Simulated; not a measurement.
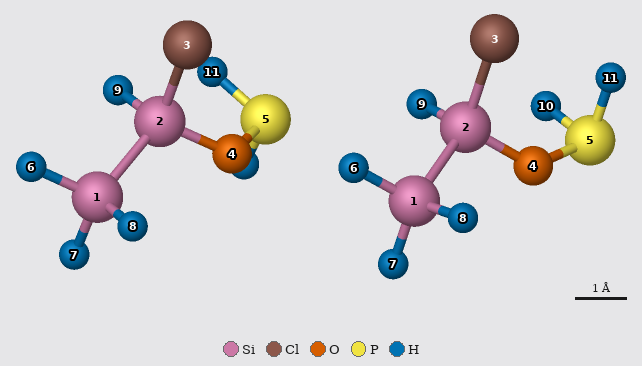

Two geometries of Si2PH6OCl, drawn at one scale. One is the start of a relaxation, the other its converged end. The picture is a ball-and-stick view, seen from a free direction.

Computed with RKS B3LYP-D4/6-31G*. (no spin polarisation; force threshold 0.015 eV/Å; at most 40 steps)

Q: Which one is relaxed?

A: The right one is the relaxed one. The run was meant to prepare an end point of a later path (inversion) calculation, from a guessed geometry; whether the relaxed structure still is that end point isn't judged here. H11 moves most after the best rigid fit: 1.67 Å. By element the largest moves are H 1.67 Å, Cl 0.55 Å, O 0.53 Å, P 0.45 Å, Si 0.39 Å. Some distances before and after: O4–P5 1.575 → 1.681 Å, Si1–Si2 2.268 → 2.337 Å, Si2–Cl3 2.026 → 2.092 Å, Si1–H8 1.432 → 1.486 Å. Among the angles between lasting bonds that change: Si2–O4–P5 117.7° → 130.8°, H6–Si1–H7 103.2° → 109.1°, Si1–Si2–O4 112.9° → 107.7°. Among other motions, groups turn about O4–P5 by about 60°, Si2–O4 by about 25°. The energy falls by 15.5 kcal/mol in 22 accepted moves (25 points after the start). The largest force component goes from 3.1 to 0.0093 eV/Å. The line search rejected the trial steps at points 8, 11, 15 of the run, counted from 0.

Run time: the B3LYP-D4/6-31G* relaxation behind this (11 atoms in its input) took 76 s on 2 threads of Intel Xeon Platinum 8488C (Sapphire Rapids), with a peak memory of 0.26 GiB. The command was `dft run input.yaml --threads 2 --pin off --max-ram 3072MiB --backend cpu --events-out ev --progress --plain --runs-dir out`. The host was shared, so the time is rough. The program was a development build.
